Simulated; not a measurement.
# States layer by layer in four layers of honeycomb SiC

The density of states of four layers of honeycomb SiC, projected onto the atoms of each layer (PBE-D3(BJ), 18 × 18 k-points in the plane). Symbols along the top name the layers, the dashed line is the valence edge. The brightest or darkest 1 % of values share one colour.

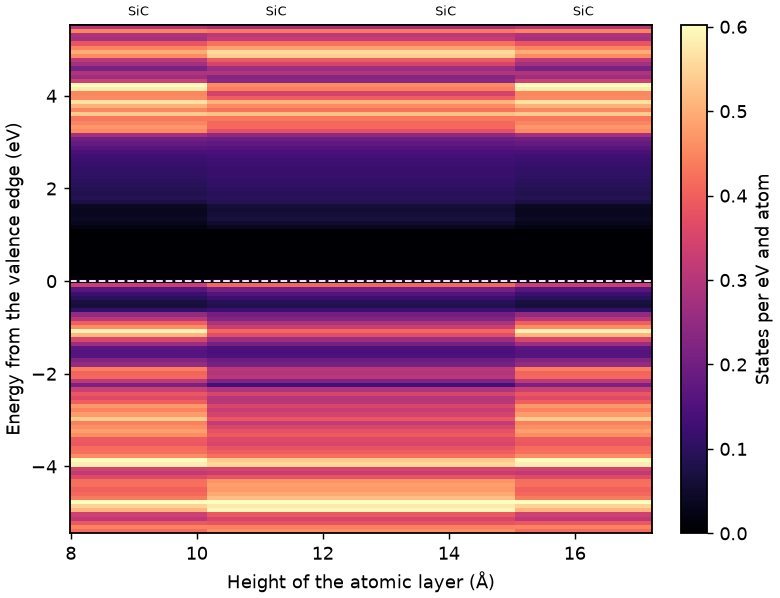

On this mesh of k-points the gap is 1.13 eV, and no layer has states in it. The sheet is a model: the run doesn't tell whether it can be made.

Unless a measurement is named, the values are calculated.

Measured cost: 37 s on 2 threads of Arm Neoverse N1, shared host (SCF, bands and DOS, PBE-D3(BJ), SiC, 8 atoms, k-mesh 18×18×1, cutoff 420 eV).
